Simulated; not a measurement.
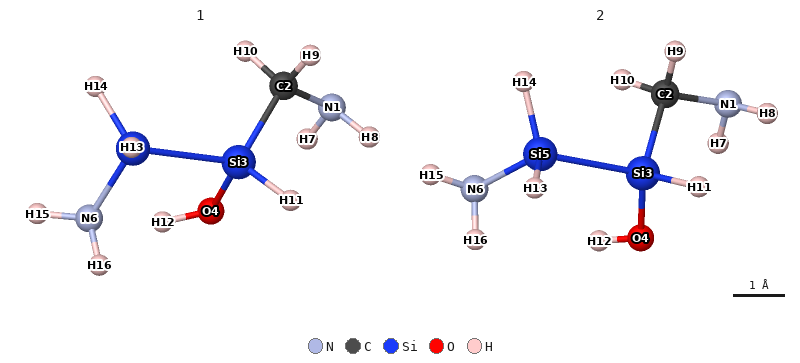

Two geometries of CH₁₀N₂OSi₂, drawn at one scale. One is the start of a relaxation, the other its converged end. A ball-and-stick model, seen at a tilt.

Level of theory: RKS PBE/def2-SVP. Set-up: no spin polarisation; force threshold 0.015 eV/Å; at most 40 steps.

> Which of the two is the end point?

Structure 1 is the relaxed one. The run was meant to prepare an end point of a later path (torsion) calculation, from a guessed geometry; whether the relaxed structure still is that end point isn't judged here. The atom that moves furthest after the best rigid fit is H12 (0.91 Å). Largest moves by element: H 0.91 Å, O 0.85 Å, N 0.66 Å, C 0.43 Å, Si 0.24 Å. Some distances before and after: Si5–N6 1.701 → 1.790 Å, Si3–O4 1.611 → 1.696 Å, N1–C2 1.527 → 1.474 Å, Si3–Si5 2.318 → 2.372 Å. Bond angles that change, for instance: O4–Si3–Si5 112.9° → 97.6°, Si3–Si5–N6 111.4° → 98.1°, C2–Si3–Si5 107.6° → 120.6°. Among other motions, groups turn about Si3–O4 by about 50°, Si3–Si5 by about 45°. After 16 accepted moves (17 points after the start) the energy has fallen by 77.9 kJ/mol. The largest force component goes from 2.9 to 0.012 eV/Å. The line search rejected the trial step at point 9 of the run, counted from 0. The run took 34 s on 2 threads of Intel(R) Xeon(R) 6975P-C (Granite Rapids) (shared host), peak memory 0.21 GiB.
